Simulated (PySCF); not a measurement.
# [CH3]− (SMILES [CH3-]) at PBE0/SBKJC (core potential)

Aim: the vertical ionisation energy of [CH3]− at PBE0/SBKJC (core potential), from 2 runs. The job is set up through a Python script.

The calculation is run with PySCF 2.14.0.

5 further runs of the same task are left out: 5 set aside as unsound or not needed.

## (1) The structure to begin with

[CH3]−: 4 atoms, total charge -1, spin state singlet. SMILES: `[CH3-]`. Geometry: relaxed at GFN2-xTB.

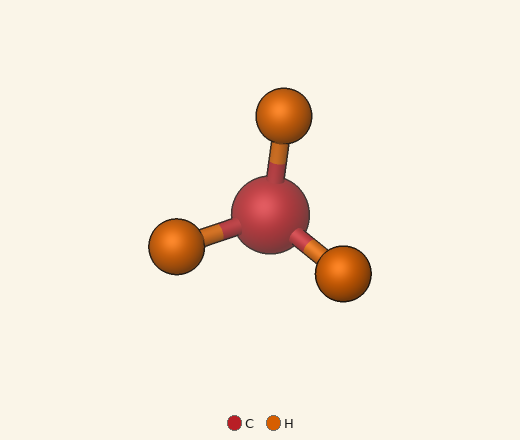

Viewed from a chosen angle; carbon red, hydrogen orange.

## (2) The energy at PBE0/SBKJC (core potential)

job.py reads:

```python
from pyscf import gto, dft

mol = gto.Mole()
mol.atom = 'C -0.165700 -0.175660 0.295830; H 0.142150 0.916260 0.459990; H -0.786170 -0.102480 -0.665750; H 0.809720 -0.638120 -0.090080'
mol.spin = 0
mol.ecp = {'C': 'sbkjc'}
mol.verbose = 3
mol.max_memory = 1860
mol.charge = -1
mol.basis = 'sbkjc'
mol.build()

calc0 = dft.RKS(mol, xc='pbe0')
calc0.conv_tol = 1e-10
calc0.grids.level = 5
calc0.kernel()
if not calc0.converged:
    calc0 = calc0.newton().run(calc0.mo_coeff, calc0.mo_occ)

e_tot = calc0.e_tot
print('E = %.10f Eh' % e_tot)
```

On the command line:

```
OMP_NUM_THREADS=1 python job.py
```

The log of the run:

```text
converged SCF energy = -7.32314979038798
E = -7.3231497904 Eh
```

Wall time 1.4 s (1 thread of Arm Neoverse V1, shared host); peak memory 0.16 GiB.

## (3) Doublet neutral CH3

job.py reads:

```python
from pyscf import gto, dft

mol = gto.Mole()
mol.atom = '''
C       -0.165700      -0.175660       0.295830
H        0.142150       0.916260       0.459990
H       -0.786170      -0.102480      -0.665750
H        0.809720      -0.638120      -0.090080
'''
mol.basis = 'sbkjc'
mol.max_memory = 1860
mol.verbose = 3
mol.spin = 1
mol.ecp = {'C': 'sbkjc'}
mol.build()

calc0 = dft.UKS(mol)
calc0.xc = 'pbe0'
calc0.grids.level = 5
calc0.conv_tol = 1e-10
calc0.kernel()
if not calc0.converged:
    calc0 = calc0.newton().run(calc0.mo_coeff, calc0.mo_occ)

e_tot = calc0.e_tot
print('E(%s) = %.9f' % ('PBE0', e_tot))
```

On the command line:

```
OMP_NUM_THREADS=1 python job.py
```

The log of the run:

```text
converged SCF energy = -7.33194183619913  <S^2> = 0.75294344  2S+1 = 2.0029413
E(PBE0) = -7.331941836
```

Run time: 2.3 s. Hardware: 1 thread of Arm Neoverse V1, shared host; peak memory 0.17 GiB.

## (4) Outcome

Level: PBE0/SBKJC (core potential).

| quantity | value |
| --- | --- |
| singlet [CH3]−: total energy | -7.32315 Eh |
| singlet [CH3]−: HOMO energy | 2.89 eV |
| singlet [CH3]−: LUMO energy | 12.32 eV |
| singlet [CH3]−: HOMO–LUMO gap (to an unbound level, set by the basis) | 9.44 eV |
| doublet neutral CH3: total energy | -7.33194 Eh |
| doublet neutral CH3: dipole moment | 1.10 D |
| doublet neutral CH3: HOMO energy (highest over α and β) | -8.14 eV |
| doublet neutral CH3: LUMO energy (lowest over α and β) | -2.16 eV |
| doublet neutral CH3: ⟨S²⟩ | 0.753 |
| vertical detachment energy (to the doublet neutral) | -0.239 eV |

The species is unbound against losing an electron at this level, by 0.24 eV (−23.1 kJ/mol); missing correlation or diffuse functions can give that sign where the real anion is bound. Mulliken charges (singlet [CH3]−) run from -1.06 on C1 to +0.02 on H2; they depend strongly on the basis. The HOMO (singlet [CH3]−) lies at positive energy, 2.89 eV; only total energies tell whether the electron is bound. Mulliken charges (doublet neutral CH3) run from -0.43 on C1 to +0.14 on H2.
